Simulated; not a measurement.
# PbO (honeycomb monolayer): band gap by G0W0 on PBE, part 2 of 2

How far does one-shot GW move the PBE gap of PbO (honeycomb monolayer)?

PBE, then G0W0 on it, plane waves, PAW. Known limits of the many-body steps: not at the basis limit; coarse mesh for a sheet; no spin-orbit coupling.

So far. Step 3 (Bands along the symmetry lines): The gap is indirect, with the least direct gap 0.47 eV higher.

## 4. One-shot GW

Now the one-shot GW correction: screening in the RPA, then the self-energy of the levels asked for.

This step: G0W0 on PBE, plane waves, PAW.

input.yaml reads:

```yaml
crystal:
  lattice:
    - [3.616875005, 0.0, 0.0]
    - [-1.8084375025, 3.1323056367, 0.0]
    - [0.0, 0.0, 25.0]
  atoms:
    - { symbol: Pb, position: [0.3333333333, 0.6666666667, 0.4816239087] }
    - { symbol: O, position: [0.6666666667, 0.3333333333, 0.5183760913] }
  periodic: [true, true, false]
kpoints:
  mp_grid: { grid: [6, 6, 1] }
hamiltonian:
  xc: pbe
scf:
  occupations: { method: fixed }
  convergence: { dr2_threshold: 1.0e-10 }
gw:
  n_empty_bands: 376
  ecut_chi: 70.0
  qp_bands: [v2, c2]
  qp_kpoints: band_edges
  screening: { model: contour_deformation }
```

Command:

```
$ dft run input.yaml --threads 4 --pin off --max-ram 13824MiB --backend cpu --events-out ev --progress --plain --runs-dir out
```

Numbers of over 12 decimals in the logs are rounded to 6 here.

Log:

```text
[...]
Crystal: 2 atoms, lattice volume = 283.229 Å³
Basis set: ecut = 420 eV, 5507 PW (Γ)
Bands: 14, of which v1, the nominal top of the filled ones, is band 10 counted from 1 (9 counted from 0)
Symmetry: 6 space group operations
[...]
k-points: 7 of 36 (time reversal used)
[...]
SCF iter   1: F=—  HF=-12472.898800 eV  |F-HF|=—  |Δ(HF+E_count)|=         —  Δρ=2.11e-3  dr2=1.91e-2  ethr=1.77e-3  ⟨swp⟩=6.3  Hψ=615  notcnv=0  defer=14
[...]
SCF iter   9: F=-12472.898046 eV  HF=-12472.898046 eV  |F-HF|=2.18e-11  |Δ(HF+E_count)|=   1.86e-9  Δρ=1.10e-7  dr2=5.37e-11  ethr=1.00e-12  ⟨swp⟩=13.7  Hψ=631  notcnv=0
SCF 1 converged in 9 iterations: F = -12472.898046 eV  dr2 = 5.37e-11
[...]
G₀W₀ screening: q 1/7
[... further progress lines ...]
SCF converged after 9 iterations
Free energy (F): -12472.898046 eV
[...]
Internal energy: -12472.898046 eV  (E = F + TS)
E sigma→0 (E₀):  -12472.898046 eV
Fermi energy:    -5.786948 eV
[...]
--- Band table (eV; the first three rows and the last of 7) ---
  k-point 0: bands = [... 6 lower, -12.3095, -7.0753, -7.0753, -6.2551, -4.0205, -1.3555 (-1.4095°), -0.4050, 0.8612]
  k-point 1: bands = [... 6 lower, -12.2998, -7.7423, -7.2820, -5.9273, -3.3117, -0.9447 (-0.9927°), -0.1451, 0.1825]
  k-point 2: bands = [... 6 lower, -12.4906, -8.1307, -7.6863, -5.8229, -2.7365, -1.3823 (-1.3823°), 0.3400, 1.2356]
  k-point 6: bands = [... 6 lower, -12.6250, -9.1170, -7.3227, -5.9052, -2.0633, -1.1761, -0.2708, 2.8114]
  ° read free of the cell's end (the report's vacuum.weakly_bound_levels)
--- G₀W₀: contour deformation, 6 samples at zero and on the imaginary axis and 2 off it, 36 q-points, 376 empty bands' worth ---
  eigenvalues of the whole cell's RPA ε∞ on this k-mesh (on a slab, of 1 + 4πα/V) = 1.1146, 1.8559, 1.8559; static W/v taken at q = 0 is 0.700798
  gw.qp_kpoints: band_edges: 7 of 7 stored k-points solved, in 1 pass; an edge of the gap read off the rows below is read off those points alone
    ik  band        ε_KS         Σx   Σc(E_QP)       V_xc       Z   E_QP_lin       E_QP  E_QP is
     0     9     -7.0753   -25.0409     4.2022   -20.3661  0.6796    -7.5591    -7.5479  root
     0    10     -6.2551   -22.9463     4.1560   -18.1823  0.6805    -6.8800    -6.8631  root
     0    11     -4.0205    -6.1949    -2.3498    -9.1748  0.8027    -3.3816    -3.3905  root
     0    12     -1.3555    -0.9716    -0.8292    -1.9309  0.9043    -1.2253    -1.2253  root
     1     9     -7.2820   -24.6958     4.2188   -19.9789  0.6741    -7.7881    -7.7802  root
     1    10     -5.9273   -23.4098     3.9908   -18.8488  0.6886    -6.5100    -6.4974  root
     1    11     -3.3117    -6.9686    -2.4447   -10.1573  0.7914    -2.5513    -2.5676  root
     1    12     -0.9447    -1.2074    -0.9576    -2.3344  0.8973    -0.7748    -0.7754  root
     2     9     -7.6863   -24.0313     4.2679   -19.2344  0.6764    -8.2351    -8.2153  root
     2    10     -5.8229   -22.6650     3.4996   -18.5684  0.7008    -6.4326    -6.4198  root
     2    11     -2.7365    -7.9725    -2.7794   -11.5595  0.7851    -1.9100    -1.9288  root
     2    12     -1.3823    -7.8921    -2.7859   -11.5499  0.7712    -0.4673    -0.5104  root
     3     9     -7.8843   -23.7074     4.2968   -18.8733  0.6630    -8.4393    -8.4215  root
     3    10     -5.9695   -21.4141     2.9662   -17.7827  0.7126    -6.6508    -6.6347  root
     3    11     -3.3044    -9.4050    -2.2538   -12.4734  0.7781    -2.4748    -2.4899  root
     3    12     -0.6503    -8.3935    -3.1964   -12.5770  0.7361     0.3398     0.3369  root
     4     9     -7.7878   -23.4663     4.2614   -18.6320  0.6720    -8.3888    -8.3607  root
     4    10     -5.7869   -22.8992     3.6250   -18.6955  0.6981    -6.3775    -6.3657  root
     4    11     -2.2971    -7.8355    -2.6244   -11.3147  0.7774    -1.4121    -1.4423  root
     4    12     -1.3485    -8.6764    -3.1522   -12.7315  0.7595    -0.4205    -0.4455  root
     5     9     -7.6262   -22.8044     4.5622   -17.6332  0.6657    -8.2734    -8.2353  root
     5    10     -5.8700   -21.4659     2.8947   -17.9284  0.7149    -6.5269    -6.5128  root
     5    11     -2.5978    -9.7307    -2.4694   -13.0859  0.7675    -1.6870    -1.7120  root
     5    12     -0.7602    -8.3860    -3.1859   -12.5637  0.7316     0.2282     0.2317  root
     6     9     -7.3227   -23.8151     4.9797   -18.2453  0.6231    -7.9126    -7.9127  root
     6    10     -5.9052   -20.2901     2.2738   -17.3313  0.7301    -6.6054    -6.5903  root
     6    11     -2.0633    -9.8540    -2.6680   -13.4292  0.7513    -1.1267    -1.1562  root
     6    12     -1.1761    -8.3534    -2.8972   -12.1090  0.7357    -0.3145    -0.3177  root
```

Elapsed: 2.6 min, on 4 threads of Arm Neoverse V1, shared host; peak memory 3.1 GiB.

This step gave:

```yaml
bands_summed: 386
plane_waves_in_the_screening_matrix: 413
q_points_in_the_mesh: 36
g0w0_gap_on_the_mesh: 2.975 eV
k_of_the_valence_top: 0.1667, 0.1667, 0
k_of_the_conduction_bottom: 0, 0, 0
starting_gap_on_the_mesh: 1.766 eV
z_at_the_valence_top: 0.6981
z_at_the_conduction_bottom: 0.8027
least_direct_g0w0_gap_on_the_computed_points: 3.473 eV
```

The gap on the mesh goes from 1.77 eV to 2.98 eV, a correction of +1.21 eV. Between the two edge states, bare exchange in place of the xc potential would open the gap by 7.18 eV, and correlation takes back 5.97 eV.

Limits: finite bands, cutoff and mesh; coarse mesh for a sheet; no spin-orbit coupling. v1 is the top filled band, c1 the lowest empty one. The levels before and after the correction (eV, zero at the valence-band top of each column):

```tsv
	conduction bottom	valence top
Kohn-Sham	1.77	0.00
G0W0	2.98	0.00
```

```tsv
	level	occupation	energy (eV)
Kohn-Sham	Γ v2	2	-1.288
Kohn-Sham	Γ v1	2	-0.468
Kohn-Sham	Γ c1	0	1.766
Kohn-Sham	Γ c2	0	4.431
Kohn-Sham	(0.167 0.167 0) v2	2	-2.001
Kohn-Sham	(0.167 0.167 0) v1	2	0.000
Kohn-Sham	(0.167 0.167 0) c1	0	3.490
Kohn-Sham	(0.167 0.167 0) c2	0	4.439
G0W0	Γ v2	2	-1.182
G0W0	Γ v1	2	-0.497
G0W0	Γ c1	0	2.975
G0W0	Γ c2	0	5.140
G0W0	(0.167 0.167 0) v2	2	-1.995
G0W0	(0.167 0.167 0) v1	2	0.000
G0W0	(0.167 0.167 0) c1	0	4.923
G0W0	(0.167 0.167 0) c2	0	5.920
```

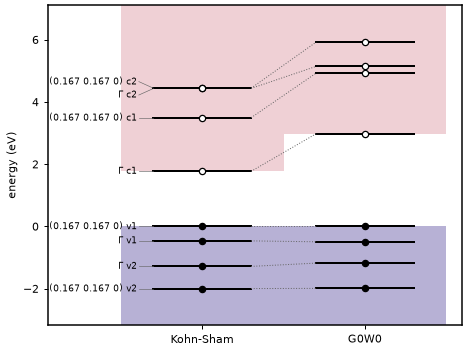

Levels before and after the correction. Shaded: valence and conduction bands. Filled marks are occupied levels, open marks empty ones.

How the two edges are built up, in eV (the quasiparticle level is the starting level plus Σx plus Σc less Vxc):

```tsv
run	edge	start	Σx	Σc	Vxc	Z	QP
G0W0	valence top	-5.79	-22.90	3.62	-18.70	0.70	-6.37
G0W0	conduction bottom	-4.02	-6.19	-2.35	-9.17	0.80	-3.39
```

## 5. Spin-orbit coupling

The many-body steps leave out spin-orbit coupling, so its effect is taken from a two-component run, with twice the bands.

This step: DFT, PBE with spin-orbit coupling, plane waves, PAW.

input.yaml, the sections that differ from step 4:

```yaml
kpoints:
  mp_grid: { grid: [9, 9, 1] }
  band_path:
    path:
      - [0, 0, 0]
      - [0.5, 0, 0]
      - [0.3333333333333, 0.3333333333333, 0]
      - [0, 0, 0]
    npoints: 10
scf:
  occupations: { method: fixed }
  n_extra_bands: 8
magnetization:
  noncollinear: true
  spin_orbit: true
output:
  eigenvalues: true
  forces: true
  stress: true
  write_density: true
  write_potential: true
  elf: true
  volumetric_format: npy
# crystal, hamiltonian: as in step 4
# gw: removed
```

Log:

```text
[...]
non-collinear run that drives no moment, with spin-orbit: no starting moment large enough to seed its density (crystal.atoms[].spin), no starting occupations that ask for one, no magnetisation constraint and no magnetic field, so the semilocal B_xc is pinned to zero
Crystal: 2 atoms, lattice volume = 283.229 Å³
Basis set: ecut = 420 eV, 5507 PW (Γ), exchange–correlation on 50×50×360 points (8 copies of the dense FFT grid, shifted against one another)
Bands: 28, of which v1, the nominal top of the filled ones, is band 20 counted from 1 (19 counted from 0)
Symmetry: 6 space group operations + 6 with time reversal
[...]
k-points: 12 of 81 (time reversal used)
Projection manifold: j_resolved (fully-relativistic pseudo-atomic orbitals)
[...]
SCF iter   1: F=—  HF=-12514.036240 eV  |F-HF|=—  |Δ(HF+E_count)|=         —  Δρ=5.32e-2  dr2=1.21e1  dr2_m=0.00e0 (ungated)  ethr=3.10e-3  |M|=0.00e0 ∫|m|=0.00e0 μB  |m|>n=0.0e0 m-floor=0.0e0 τ_xc=0.0e0  β_m=0.30  ⟨swp⟩=7.5  Hψ=1899  notcnv=0  defer=50
[...]
SCF iter  10: F=-12511.396153 eV  HF=-12511.396153 eV  |F-HF|=2.40e-9  |Δ(HF+E_count)|=  2.73e-10  Δρ=5.72e-7  dr2=9.07e-10  dr2_m=0.00e0 (ungated)  ethr=5.00e-10  |M|=0.00e0 ∫|m|=0.00e0 μB  |m|>n=0.0e0 m-floor=0.0e0 τ_xc=0.0e0  ⟨swp⟩=37.6  Hψ=5643  notcnv=0
SCF 1 converged in 10 iterations: F = -12511.396153 eV  dr2 = 9.07e-10
[...]
SCF converged after 10 iterations
Magnetization: |M| = 0.0000 μB,  M = (+0.0000, +0.0000, +0.0000) μB
Absolute magnetization: 0.0000 μB (∫|m|)
  site 0: m = (+0.0000, +0.0000, +0.0000) μB, |m| = 0.0000 μB  (R = 0.94 Å)
  site 1: m = (+0.0000, +0.0000, +0.0000) μB, |m| = 0.0000 μB  (R = 0.94 Å)
Free energy (F): -12511.396153 eV
[...]
Internal energy: -12511.396153 eV  (E = F + TS)
E sigma→0 (E₀):  -12511.396153 eV
Fermi energy:    -5.839594 eV
[...]
--- Forces (eV/Å), atoms counted from 1 ---
  atom   1  Pb     0.00000000    -0.00000000    -0.04653486
  atom   2  O      0.00000000     0.00000000     0.04653887
  max |Σ_I F_I| component: 4.01e-6 eV/Å
--- 2D stress c σ (N/m, compression-positive) ---
       -0.079726      -0.000000      -0.000000
       -0.000000      -0.079726       0.000000
        0.000000       0.000000       0.000000
  P = ½ c Tr σ = -0.0797 N/m
--- Band table (eV; the first three rows and the last of 12) ---
  k-point 0: bands = [... 16 lower, -7.1140, -7.1140, -6.3131, -6.3131, -4.1051, -4.1051, -1.3457 (-1.3837°), -1.3457 (-1.3837°), ... 4 higher]
  k-point 1: bands = [... 16 lower, -7.2679, -7.2248, -6.1067, -6.0968, -3.8464, -3.6924, -1.2022 (-1.2302°), -1.1466 (-1.1866°), ... 4 higher]
  k-point 2: bands = [... 16 lower, -7.5162, -7.4585, -5.9142, -5.9006, -3.1330, -2.9548, -1.3121 (-1.3123°), -0.8394 (-0.8433°), ... 4 higher]
  k-point 11: bands = [... 16 lower, -7.5259, -7.3106, -5.9539, -5.9337, -2.3501, -1.8632, -1.7870, -0.8469, ... 4 higher]
  ° read free of the cell's end (the report's vacuum.weakly_bound_levels)
```

Run time: 24 s. Hardware: 4 threads; peak memory 1.1 GiB.

This step gave:

* filled bands: 20
* gap: 1.723 eV
* valence top at: k = (0.200, 0.200, 0.000)
* conduction bottom at: Γ
* least direct gap: 2.173 eV
* cell height: 25 Å
* thickness between outer atoms: 0.9188 Å
* ionisation potential (top face): 7.096 eV
* electron affinity (top face): 5.372 eV

The gap stands −0.04 eV against PBE.

With spin-orbit coupling the PBE gap goes from 1.764 eV to 1.723 eV, a change of −0.040 eV, read at the same corners and edge points and on the mesh. Added to the G0W0 gap, 2.972 eV (2.975 eV on the mesh, less 0.003 eV for edges off it), it gives 2.932 eV.

## 6. Outcome

| Item | Value |
| --- | --- |
| PBE gap | 1.76 eV, indirect |
| G0W0 gap on the mesh | 2.98 eV, from k = (0.167, 0.167, 0.000) to k = Γ |
| with the spin-orbit change | 2.93 eV |
| GW settings | 6×6×1 mesh, 376 empty bands, screening to 70 eV |
| known limits | not at the basis limit; coarse mesh for a sheet |

What this shows: G0W0 changes the gap by +1.21 eV, from 1.77 eV to 2.98 eV on the mesh: the valence edge shifts by −0.58 eV and the conduction edge by +0.63 eV on the run's own scale; in a sheet such absolute shifts are far from their band limit. Z is 0.70 and 0.80 at the edges. The GW step took 2.6 min, about 58 times the 2.6 s of the PBE step. Bands and cutoff are finite, so the gap is not at the basis limit. The miss can reach some tenths of an eV and take either sign; the mesh is an error of its own. The mesh in the plane is coarse for a sheet; gap and any exciton binding can still move on denser ones.

[Paths, hosts, dates, memory and timing lines, banners, echoed tables and standing remarks are left out of the program output.]

[Logs are printed without paths, hosts, clocks, repeated set-up lines and the standing remarks that a program may print on its own settings, such as how far it seeks lower states.]

[Runs of the session that timed out or met a known fault of the program may be left out.]

[Cells called generated may have been cut or substituted from an entry of the Crystallography Open Database or the Materials Project.]

[Hosts, paths, dates, database ids (printed as entryN), source tags and the programs' standing remarks are cut or masked in the printed files.]
